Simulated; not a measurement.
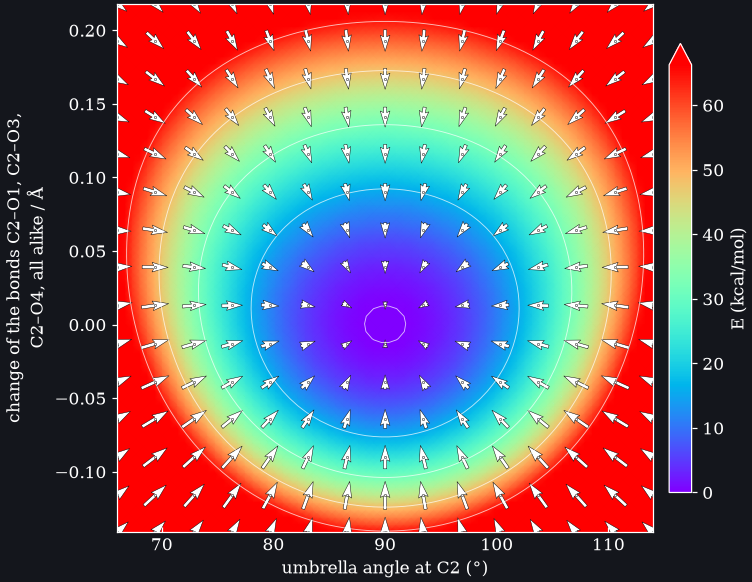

Energy landscape of CHO3, SMILES [O]C(=O)O, spin multiplicity 2. 
- Coordinates scanned: (1) umbrella angle at C2 (between each of its bonds and their common axis; 90 is planar); (2) change of the bonds C2–O1, C2–O3, C2–O4, all alike.
- Nothing is relaxed (all other coordinates rigid).
- Grid: 15 × 15 points; 120 points were computed and 105 follow by symmetry.
- Points are written as (first, second).
- All energies are given in kcal/mol relative to the lowest grid point.
- Computed with UKS PBE-D4/def2-SVP.

Drawn: a smooth colour map with a few white contour lines, dots at the grid points, arrows along the force (downhill), their lengths compressed, one colour for all values above the top of the scale. Between grid points the surface is interpolated. 

Question: What does the map say about the system?

Answer: The lowest grid point is at (90.0°, 0.013 Å). No other kind of well shows on this grid. The highest grid point, (66.0°, −0.141 Å), lies 184 kcal/mol above the lowest. Round the minimum the two coordinates are nearly uncoupled.

Grid values (kcal/mol):

| second ↓, first → | 66.0 | 69.4 | 72.9 | 76.3 | 79.7 | 83.1 | 86.6 | 90.0 | 93.4 | 96.9 | 100.3 | 103.7 | 107.1 | 110.6 | 114.0 |
| --- | --- | --- | --- | --- | --- | --- | --- | --- | --- | --- | --- | --- | --- | --- | --- |
| 0.218 | 107 | 96 | 87 | 81 | 76 | 73 | 71 | 70 | 71 | 73 | 76 | 81 | 87 | 96 | 107 |
| 0.193 | 98 | 86 | 77 | 70 | 64 | 61 | 58 | 58 | 58 | 61 | 64 | 70 | 77 | 86 | 98 |
| 0.167 | 89 | 76 | 66 | 58 | 53 | 49 | 46 | 45 | 46 | 49 | 53 | 58 | 66 | 76 | 89 |
| 0.141 | 82 | 68 | 57 | 48 | 42 | 38 | 35 | 34 | 35 | 38 | 42 | 48 | 57 | 68 | 82 |
| 0.116 | 76 | 61 | 49 | 39 | 33 | 28 | 25 | 24 | 25 | 28 | 33 | 39 | 49 | 61 | 76 |
| 0.090 | 72 | 55 | 42 | 32 | 24 | 19 | 16 | 15 | 16 | 19 | 24 | 32 | 42 | 55 | 72 |
| 0.064 | 69 | 51 | 37 | 26 | 18 | 12 | 9 | 8 | 9 | 12 | 18 | 26 | 37 | 51 | 69 |
| 0.039 | 69 | 50 | 34 | 22 | 14 | 8 | 4 | 3 | 4 | 8 | 14 | 22 | 34 | 50 | 69 |
| 0.013 | 72 | 51 | 34 | 21 | 12 | 5 | 1 | 0 | 1 | 5 | 12 | 21 | 34 | 51 | 72 |
| −0.013 | 79 | 55 | 37 | 23 | 13 | 6 | 1 | 0 | 1 | 6 | 13 | 23 | 37 | 55 | 79 |
| −0.039 | 89 | 64 | 43 | 28 | 17 | 10 | 5 | 4 | 5 | 10 | 17 | 28 | 43 | 64 | 89 |
| −0.064 | 104 | 76 | 54 | 38 | 26 | 17 | 12 | 11 | 12 | 17 | 26 | 38 | 54 | 76 | 104 |
| −0.090 | 124 | 94 | 70 | 52 | 39 | 30 | 25 | 23 | 25 | 30 | 39 | 52 | 70 | 94 | 124 |
| −0.116 | 151 | 118 | 92 | 73 | 59 | 49 | 43 | 41 | 43 | 49 | 59 | 73 | 92 | 118 | 151 |
| −0.141 | 184 | 148 | 120 | 99 | 84 | 73 | 67 | 65 | 67 | 73 | 84 | 99 | 120 | 148 | 184 |

The input of one point:

```yaml
crystal:
  periodic: [false, false, false]
  atoms:
    - { symbol: O, position_ang: [0.784115, -1.158458, 0.786615] }
    - { symbol: C, position_ang: [0.041457, -0.343134, 0.149259] }
    - { symbol: O, position_ang: [-1.10956, -0.760385, -0.196111] }
    - { symbol: O, position_ang: [0.494205, 0.895933, -0.125741] }
    - { symbol: H, position_ang: [-0.205566, 1.377279, -0.616582] }
magnetization:
  spin_polarized: true
  initial_magnetization: 1
basis:
  gaussian: { orbitals: def2-SVP }
hamiltonian:
  xc: pbe
  dispersion: d4
output:
  forces: true
```

Each point was launched as `dft run input.yaml --threads 1 --pin off --max-ram 2560MiB --backend cpu --events-out ev --progress --plain --runs-dir out`. The whole map (120 points run) took 6.2 min on 1 thread of Arm Neoverse V2 (shared host).
